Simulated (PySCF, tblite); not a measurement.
# C₃H₄FNO: changes of charge, electronic excitations, EPR parameters, part 2 of 4

tblite 0.8.0 and PySCF 2.14.0. Atoms count from 0. Earlier steps stand in the parts before.

## 8. Vibrational analysis with GFN2-xTB

Job settings and geometry (Å):

```
{"job": {"kind": "ir", "xc": "GFN2-xTB", "basis": "xTB"}, "charge": 1, "multiplicity": 2}
C     -1.460413    -0.256683    -0.006684
O     -0.176920    -0.650026     0.325651
C      0.869322     0.214437     0.406989
F      0.499965     1.503894     0.404326
C      1.833152    -0.017304    -0.713451
N      2.528608    -0.143559    -1.598819
H     -2.133945    -0.555553     0.821196
H     -1.573840     0.810176    -0.218185
H     -1.803101    -0.888325    -0.846839
H      1.452165     0.003976     1.336336
```

The program printed:

```text
mode    cm-1     km/mol
  1      67.6      2.52
  2      95.5     20.15
  3     179.1      3.70
  4     271.4     29.04
  5     293.6     19.64
  6     469.7      9.00
  7     518.1      5.32
  8     649.0      7.65
  9     816.3      5.01
 10     967.1     42.83
 11     998.1      2.19
 12    1058.6    240.60
 13    1067.1    115.52
 14    1109.8     22.51
 15    1153.0     16.07
 16    1177.6     21.81
 17    1256.2     59.78
 18    1314.5    301.52
 19    1380.0     37.13
 20    2421.2     97.20
 21    2711.8    112.33
 22    2777.1    106.89
 23    2845.0    257.55
 24    2987.1     17.59
ZPE 170.972  H(298)-E 191.180  G(298)-E 89.117 kJ/mol  S 342.32 J/(mol K)
```

Which atoms move in the most intense modes:

| cm⁻¹ | km/mol | atoms |
| --- | --- | --- |
| 1059 | 240.6 | C2 30 %, H9 27 %, O1 25 %, C0 12 % |
| 1067 | 115.5 | C2 36 %, F3 27 %, H9 17 % |
| 1256 | 59.8 | H7 56 %, H8 19 %, H6 17 % |
| 1314 | 301.5 | H8 46 %, H6 42 % |
| 2421 | 97.2 | C4 57 %, N5 42 % |
| 2712 | 112.3 | H9 93 % |
| 2777 | 106.9 | H6 67 %, H8 25 % |
| 2845 | 257.6 | H8 68 %, H6 26 % |

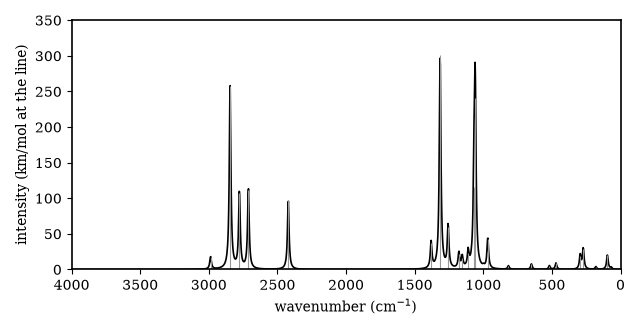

The infrared spectrum from these modes, unscaled. Lines are broadened to a width of 14 cm⁻¹ (Lorentzian).

## 9. Optimising the geometry at PBE0-D3(BJ)/ma-def2-SVP

This step treats C3H4FNO+ (doublet), labelled `CO[C@H](F)C#[N+]` (the label fixes atoms and charge, not where charge and spin sit).

Settings changed since step 8:

```diff
@@ -1,2 +1,2 @@
-{"job": {"kind": "ir", "xc": "GFN2-xTB", "basis": "xTB"}, "charge": 1, "multiplicity": 2}
+{"job": {"xc": "PBE0", "basis": "ma-def2-SVP", "d3": "d3bj", "grid": 1, "kind": "geom"}, "charge": 1, "multiplicity": 2}
 C     -1.460413    -0.256683    -0.006684
```

The program printed:

```text
step   0  E = -345.46606109  max force = 0.053000
step   1  E = -345.47087111  max force = 0.016807
step   2  E = -345.47251736  max force = 0.005563
step   3  E = -345.47262309  max force = 0.006466
step   4  E = -345.47284428  max force = 0.001003
step   5  E = -345.47286432  max force = 0.001291
step   6  E = -345.47287703  max force = 0.000632
step   7  E = -345.47287683  max force = 0.001136
step   8  E = -345.47289415  max force = 0.000709
step   9  E = -345.47290183  max force = 0.000188
optimisation converged
```

It took 80 s on 1 thread of Arm Neoverse V1, shared host; peak memory 0.55 GiB.

The steps of the relaxation:

| step | energy from step 0 (eV) | largest force component (eV/Å) |
| --- | --- | --- |
| 0 | 0.0000 | 2.7254 |
| 1 | -0.1309 | 0.8643 |
| 2 | -0.1757 | 0.2861 |
| 3 | -0.1786 | 0.3325 |
| 4 | -0.1846 | 0.0516 |
| 5 | -0.1851 | 0.0664 |
| 6 | -0.1855 | 0.0325 |
| 7 | -0.1855 | 0.0584 |
| 8 | -0.1859 | 0.0365 |
| 9 | -0.1861 | 0.0097 |

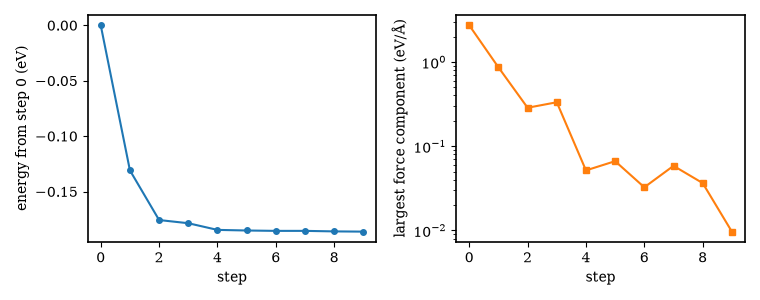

Energy and force, step by step.

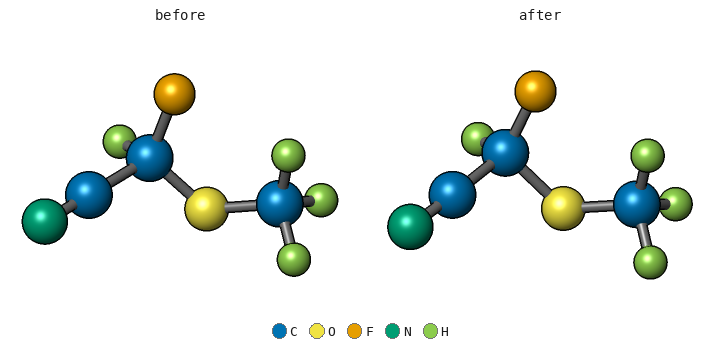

The geometry before (left) and after (right).

Close pairs (by a distance rule), those that changed most:

| bond | before (Å) | after (Å) | change (Å) |
| --- | --- | --- | --- |
| O1–C2 | 1.360 | 1.437 | +0.078 |
| C2–C4 | 1.496 | 1.469 | -0.027 |
| C4–N5 | 1.133 | 1.157 | +0.024 |
| C2–F3 | 1.341 | 1.317 | -0.024 |
| C0–H6 | 1.108 | 1.125 | +0.017 |
| C0–H8 | 1.106 | 1.119 | +0.013 |
| C0–O1 | 1.383 | 1.372 | -0.011 |
| C2–H9 | 1.117 | 1.111 | -0.006 |

The final coordinates are the input of the step that follows.

| at the end point | value |
| --- | --- |
| point group (found at 0.08 Å tolerance) | C1 |
| rotational constants (GHz, main isotopes) | 6.212, 2.733, 2.166 |
| ⟨S²⟩ | 0.755 |

## 10. Single point (C3H4FNO): B3LYP-D3(BJ)/ma-def2-TZVP

Geometry: PBE0-D3(BJ)/ma-def2-SVP, that of another charge or spin state.

Job settings and geometry (Å):

```
{"job": {"kind": "sp", "xc": "B3LYP", "basis": "ma-def2-TZVP", "d3": "d3bj", "grid": 2}, "charge": 0, "multiplicity": 1}
C     -1.430642    -0.284564     0.016904
O     -0.141248    -0.641607     0.320598
C      0.928839     0.314880     0.400767
F      0.465796     1.547409     0.431636
C      1.745714     0.029056    -0.786232
N      2.398816    -0.176007    -1.719278
H     -2.060613    -0.666303     0.867772
H     -1.578584     0.784458    -0.175989
H     -1.766151    -0.975327    -0.797023
H      1.461626     0.050121     1.339278
```

The program printed:

```text
coarse grid: 8976 points
cycle   1  E = -346.4963410648  dE =  8.632e-01  |g| = 8.879e-01  |ddm| = 2.535e+00
cycle   2  E = -346.0854752164  dE =  4.109e-01  |g| = 1.711e+00  |ddm| = 1.697e+00
cycle   3  E = -346.6186974309  dE = -5.332e-01  |g| = 3.062e-01  |ddm| = 1.152e+00
cycle   4  E = -346.6350749604  dE = -1.638e-02  |g| = 1.134e-01  |ddm| = 2.273e-01
cycle   5  E = -346.6375451752  dE = -2.470e-03  |g| = 2.883e-02  |ddm| = 8.428e-02
cycle   6  E = -346.6376815568  dE = -1.364e-04  |g| = 8.734e-03  |ddm| = 2.423e-02
cycle   7  E = -346.6376927344  dE = -1.118e-05  |g| = 1.693e-03  |ddm| = 6.903e-03
cycle   8  E = -346.6376932716  dE = -5.372e-07  |g| = 3.507e-04  |ddm| = 1.697e-03
final grid: 88920 points
cycle   9  E = -346.6351738227  dE = -5.153e-05  |g| = 4.780e-03  |ddm| = 9.950e-02
cycle  10  E = -346.6351708956  dE =  2.927e-06  |g| = 6.324e-03  |ddm| = 7.286e-03
cycle  11  E = -346.6351779040  dE = -7.008e-06  |g| = 9.165e-04  |ddm| = 3.776e-03
cycle  12  E = -346.6351780464  dE = -1.424e-07  |g| = 2.585e-04  |ddm| = 9.721e-04
cycle  13  E = -346.6351780587  dE = -1.234e-08  |g| = 1.004e-04  |ddm| = 2.553e-04
cycle  14  E = -346.6351780602  dE = -1.498e-09  |g| = 2.244e-05  |ddm| = 6.517e-05
converged SCF energy = -346.6351780602
```

It took 9.8 s on 1 thread of Arm Neoverse V1, shared host; peak memory 0.7 GiB.

## 11. Single point (C₃H₄FNO+ (doublet), CO[C@H](F)C#[N+]): B3LYP-D3(BJ)/ma-def2-TZVP

Geometry: PBE0-D3(BJ)/ma-def2-SVP.

Settings changed since step 10:

```diff
@@ -1,2 +1,2 @@
-{"job": {"kind": "sp", "xc": "B3LYP", "basis": "ma-def2-TZVP", "d3": "d3bj", "grid": 2}, "charge": 0, "multiplicity": 1}
+{"job": {"kind": "sp", "xc": "B3LYP", "basis": "ma-def2-TZVP", "d3": "d3bj", "grid": 2}, "charge": 1, "multiplicity": 2}
 C     -1.430642    -0.284564     0.016904
```

The program printed:

```text
final grid: 88920 points
cycle   1  E = -345.6192744027  dE =  5.597e-01  |g| = 1.131e+00  |ddm| = 1.151e+00
cycle   2  E = -337.1549623743  dE =  8.464e+00  |g| = 3.471e+00  |ddm| = 2.935e+00
cycle   3  E = -346.0301648833  dE = -8.875e+00  |g| = 7.103e-01  |ddm| = 2.690e+00
cycle   4  E = -346.1003489895  dE = -7.018e-02  |g| = 6.175e-01  |ddm| = 6.831e-01
cycle   5  E = -346.2359683654  dE = -1.356e-01  |g| = 1.758e-01  |ddm| = 3.433e-01
cycle   6  E = -346.2476765953  dE = -1.171e-02  |g| = 1.077e-01  |ddm| = 1.102e-01
cycle   7  E = -346.2523657375  dE = -4.689e-03  |g| = 3.535e-02  |ddm| = 8.824e-02
cycle   8  E = -346.2529834952  dE = -6.178e-04  |g| = 1.344e-02  |ddm| = 3.864e-02
cycle   9  E = -346.2530572221  dE = -7.373e-05  |g| = 4.269e-03  |ddm| = 1.212e-02
cycle  10  E = -346.2530709360  dE = -1.371e-05  |g| = 1.533e-03  |ddm| = 6.159e-03
cycle  11  E = -346.2530746079  dE = -3.672e-06  |g| = 9.200e-04  |ddm| = 4.350e-03
cycle  12  E = -346.2530754869  dE = -8.791e-07  |g| = 3.726e-04  |ddm| = 1.937e-03
cycle  13  E = -346.2530756486  dE = -1.617e-07  |g| = 1.584e-04  |ddm| = 7.168e-04
cycle  14  E = -346.2530756937  dE = -4.503e-08  |g| = 9.939e-05  |ddm| = 4.623e-04
cycle  15  E = -346.2530757023  dE = -8.636e-09  |g| = 6.250e-05  |ddm| = 1.493e-04
converged SCF energy = -346.2530757023
```

Wall time 25 s (1 thread of Arm Neoverse V1, shared host); peak memory 0.74 GiB.

## 12. Single point (C3H4FNO): B3LYP-D3(BJ)/ma-def2-TZVP in dichloromethane

Geometry: PBE0-D3(BJ)/ma-def2-SVP.

Job settings and geometry (Å):

```
{"job": {"kind": "sp", "xc": "B3LYP", "basis": "ma-def2-TZVP", "d3": "d3bj", "grid": 2, "solvent": "dichloromethane"}, "charge": 0, "multiplicity": 1}
C     -1.506003    -0.281820     0.070710
O     -0.249663    -0.320499    -0.577671
C      0.765829     0.259549     0.107316
F      0.613934     1.627085     0.182238
C      2.035700    -0.037296    -0.584963
N      3.046743    -0.286629    -1.083771
H     -1.432936    -0.690044     1.094158
H     -1.898280     0.745778     0.113560
H     -2.183877    -0.907182    -0.521859
H      0.825780    -0.097217     1.155856
```

The program printed:

```text
final grid: 88920 points
cycle   1  E = -346.6660775538  dE = -4.364e-04  |g| = 6.788e-02  |ddm| = 3.853e-01
cycle   2  E = -346.6614462153  dE =  4.631e-03  |g| = 1.641e-01  |ddm| = 1.507e-01
cycle   3  E = -346.6670445538  dE = -5.598e-03  |g| = 6.794e-03  |ddm| = 9.416e-02
cycle   4  E = -346.6670522965  dE = -7.743e-06  |g| = 2.838e-03  |ddm| = 8.903e-03
cycle   5  E = -346.6670535096  dE = -1.213e-06  |g| = 6.362e-04  |ddm| = 2.232e-03
cycle   6  E = -346.6670535728  dE = -6.316e-08  |g| = 2.605e-04  |ddm| = 1.169e-03
cycle   7  E = -346.6670535841  dE = -1.130e-08  |g| = 7.912e-05  |ddm| = 2.380e-04
cycle   8  E = -346.6670535850  dE = -9.479e-10  |g| = 2.057e-05  |ddm| = 5.976e-05
converged SCF energy = -346.6670535850
```

It took 9 s on 1 thread of Arm Neoverse V1, shared host; peak memory 0.74 GiB.

## 13. Single point (C₃H₄FNO+ (doublet), CO[C@H](F)C#[N+]): B3LYP-D3(BJ)/ma-def2-TZVP in dichloromethane

Geometry: PBE0-D3(BJ)/ma-def2-SVP.

Job settings and geometry (Å):

```
{"job": {"kind": "sp", "xc": "B3LYP", "basis": "ma-def2-TZVP", "d3": "d3bj", "grid": 2, "solvent": "dichloromethane"}, "charge": 1, "multiplicity": 2}
C     -1.430642    -0.284564     0.016904
O     -0.141248    -0.641607     0.320598
C      0.928839     0.314880     0.400767
F      0.465796     1.547409     0.431636
C      1.745714     0.029056    -0.786232
N      2.398816    -0.176007    -1.719278
H     -2.060613    -0.666303     0.867772
H     -1.578584     0.784458    -0.175989
H     -1.766151    -0.975327    -0.797023
H      1.461626     0.050121     1.339278
```

The program printed:

```text
final grid: 88920 points
cycle   1  E = -346.3470760033  dE =  7.333e-04  |g| = 1.036e-01  |ddm| = 2.768e-01
cycle   2  E = -346.3219610837  dE =  2.511e-02  |g| = 2.627e-01  |ddm| = 2.220e-01
cycle   3  E = -346.3517635022  dE = -2.980e-02  |g| = 9.789e-03  |ddm| = 1.483e-01
cycle   4  E = -346.3518183965  dE = -5.489e-05  |g| = 3.667e-03  |ddm| = 1.074e-02
cycle   5  E = -346.3518293728  dE = -1.098e-05  |g| = 1.165e-03  |ddm| = 5.746e-03
cycle   6  E = -346.3518314802  dE = -2.107e-06  |g| = 6.591e-04  |ddm| = 2.725e-03
cycle   7  E = -346.3518320179  dE = -5.377e-07  |g| = 3.386e-04  |ddm| = 1.126e-03
cycle   8  E = -346.3518321612  dE = -1.433e-07  |g| = 1.721e-04  |ddm| = 5.209e-04
cycle   9  E = -346.3518322047  dE = -4.352e-08  |g| = 8.861e-05  |ddm| = 2.773e-04
cycle  10  E = -346.3518322202  dE = -1.554e-08  |g| = 4.783e-05  |ddm| = 1.994e-04
cycle  11  E = -346.3518322223  dE = -2.042e-09  |g| = 3.816e-05  |ddm| = 6.884e-05
converged SCF energy = -346.3518322223
```

It took 19 s on 1 thread of Arm Neoverse V1, shared host; peak memory 0.75 GiB.

## 14. Single point (C3H4FNO): B3LYP-D3(BJ)/ma-def2-TZVP in tetrahydrofuran

Geometry: PBE0-D3(BJ)/ma-def2-SVP.

Job settings and geometry (Å):

```
{"job": {"kind": "sp", "xc": "B3LYP", "basis": "ma-def2-TZVP", "d3": "d3bj", "grid": 2, "solvent": "tetrahydrofuran"}, "charge": 0, "multiplicity": 1}
C     -1.506003    -0.281820     0.070710
O     -0.249663    -0.320499    -0.577671
C      0.765829     0.259549     0.107316
F      0.613934     1.627085     0.182238
C      2.035700    -0.037296    -0.584963
N      3.046743    -0.286629    -1.083771
H     -1.432936    -0.690044     1.094158
H     -1.898280     0.745778     0.113560
H     -2.183877    -0.907182    -0.521859
H      0.825780    -0.097217     1.155856
```

The program printed:

```text
final grid: 88920 points
cycle   1  E = -346.6657648219  dE = -3.892e-04  |g| = 6.587e-02  |ddm| = 3.719e-01
cycle   2  E = -346.6613673425  dE =  4.397e-03  |g| = 1.598e-01  |ddm| = 1.458e-01
cycle   3  E = -346.6666767882  dE = -5.309e-03  |g| = 6.636e-03  |ddm| = 9.140e-02
cycle   4  E = -346.6666842224  dE = -7.434e-06  |g| = 2.744e-03  |ddm| = 8.757e-03
cycle   5  E = -346.6666853584  dE = -1.136e-06  |g| = 6.092e-04  |ddm| = 2.125e-03
cycle   6  E = -346.6666854160  dE = -5.760e-08  |g| = 2.493e-04  |ddm| = 1.096e-03
cycle   7  E = -346.6666854263  dE = -1.033e-08  |g| = 7.643e-05  |ddm| = 2.279e-04
cycle   8  E = -346.6666854272  dE = -8.813e-10  |g| = 1.998e-05  |ddm| = 5.796e-05
converged SCF energy = -346.6666854272
```

It took 9 s on 1 thread of Arm Neoverse V1, shared host; peak memory 0.74 GiB.

## 15. Single point (C₃H₄FNO+ (doublet), CO[C@H](F)C#[N+]): B3LYP-D3(BJ)/ma-def2-TZVP in tetrahydrofuran

Geometry: PBE0-D3(BJ)/ma-def2-SVP.

Job settings and geometry (Å):

```
{"job": {"kind": "sp", "xc": "B3LYP", "basis": "ma-def2-TZVP", "d3": "d3bj", "grid": 2, "solvent": "tetrahydrofuran"}, "charge": 1, "multiplicity": 2}
C     -1.430642    -0.284564     0.016904
O     -0.141248    -0.641607     0.320598
C      0.928839     0.314880     0.400767
F      0.465796     1.547409     0.431636
C      1.745714     0.029056    -0.786232
N      2.398816    -0.176007    -1.719278
H     -2.060613    -0.666303     0.867772
H     -1.578584     0.784458    -0.175989
H     -1.766151    -0.975327    -0.797023
H      1.461626     0.050121     1.339278
```

The program printed:

```text
final grid: 88920 points
cycle   1  E = -346.3445795180  dE =  7.532e-04  |g| = 1.008e-01  |ddm| = 2.683e-01
cycle   2  E = -346.3205226637  dE =  2.406e-02  |g| = 2.569e-01  |ddm| = 2.157e-01
cycle   3  E = -346.3490268154  dE = -2.850e-02  |g| = 9.528e-03  |ddm| = 1.447e-01
cycle   4  E = -346.3490790270  dE = -5.221e-05  |g| = 3.565e-03  |ddm| = 1.051e-02
cycle   5  E = -346.3490894390  dE = -1.041e-05  |g| = 1.141e-03  |ddm| = 5.527e-03
cycle   6  E = -346.3490914775  dE = -2.039e-06  |g| = 6.403e-04  |ddm| = 2.678e-03
cycle   7  E = -346.3490919932  dE = -5.156e-07  |g| = 3.347e-04  |ddm| = 1.109e-03
cycle   8  E = -346.3490921306  dE = -1.374e-07  |g| = 1.751e-04  |ddm| = 5.117e-04
cycle   9  E = -346.3490921723  dE = -4.175e-08  |g| = 9.637e-05  |ddm| = 2.713e-04
cycle  10  E = -346.3490921872  dE = -1.484e-08  |g| = 6.425e-05  |ddm| = 1.885e-04
cycle  11  E = -346.3490921904  dE = -3.248e-09  |g| = 3.249e-05  |ddm| = 7.638e-05
converged SCF energy = -346.3490921904
```

Wall time 19 s (1 thread of Arm Neoverse V1, shared host); peak memory 0.75 GiB.

## 16. Single point (C₃H₄FNO− (doublet)): B3LYP-D3(BJ)/ma-def2-TZVP

Geometry: PBE0-D3(BJ)/ma-def2-SVP, that of another charge or spin state.

Job settings and geometry (Å):

```
{"job": {"kind": "sp", "xc": "B3LYP", "basis": "ma-def2-TZVP", "d3": "d3bj", "grid": 2}, "charge": -1, "multiplicity": 2}
C     -1.506003    -0.281820     0.070710
O     -0.249663    -0.320499    -0.577671
C      0.765829     0.259549     0.107316
F      0.613934     1.627085     0.182238
C      2.035700    -0.037296    -0.584963
N      3.046743    -0.286629    -1.083771
H     -1.432936    -0.690044     1.094158
H     -1.898280     0.745778     0.113560
H     -2.183877    -0.907182    -0.521859
H      0.825780    -0.097217     1.155856
```

The program printed:

```text
final grid: 88920 points
cycle   1  E = -346.5846811805  dE =  2.283e-02  |g| = 2.933e-01  |ddm| = 1.719e+02
cycle   2  E = -346.4132083177  dE =  1.715e-01  |g| = 5.546e-01  |ddm| = 1.853e+02
cycle   3  E = -346.6347066098  dE = -2.215e-01  |g| = 9.346e-02  |ddm| = 2.919e+02
cycle   4  E = -346.6389706437  dE = -4.264e-03  |g| = 5.662e-02  |ddm| = 2.534e+01
cycle   5  E = -346.6405314526  dE = -1.561e-03  |g| = 2.890e-02  |ddm| = 1.891e+01
cycle   6  E = -346.6410083442  dE = -4.769e-04  |g| = 6.733e-03  |ddm| = 1.267e+01
cycle   7  E = -346.6410891026  dE = -8.076e-05  |g| = 3.661e-03  |ddm| = 5.204e+00
cycle   8  E = -346.6411219393  dE = -3.284e-05  |g| = 2.263e-03  |ddm| = 3.087e+00
cycle   9  E = -346.6411390552  dE = -1.712e-05  |g| = 9.554e-04  |ddm| = 2.682e+00
cycle  10  E = -346.6411443604  dE = -5.305e-06  |g| = 4.057e-04  |ddm| = 1.944e+00
cycle  11  E = -346.6411459710  dE = -1.611e-06  |g| = 3.537e-04  |ddm| = 2.006e+00
cycle  12  E = -346.6411462554  dE = -2.844e-07  |g| = 1.959e-04  |ddm| = 1.052e+00
cycle  13  E = -346.6411463511  dE = -9.568e-08  |g| = 6.193e-05  |ddm| = 7.932e-01
cycle  14  E = -346.6411463589  dE = -7.821e-09  |g| = 4.416e-05  |ddm| = 3.089e-01
converged SCF energy = -346.6411463589
```

Wall time 22 s (1 thread of Arm Neoverse V1, shared host); peak memory 0.74 GiB.

(Part 2 of 4 ends here.)
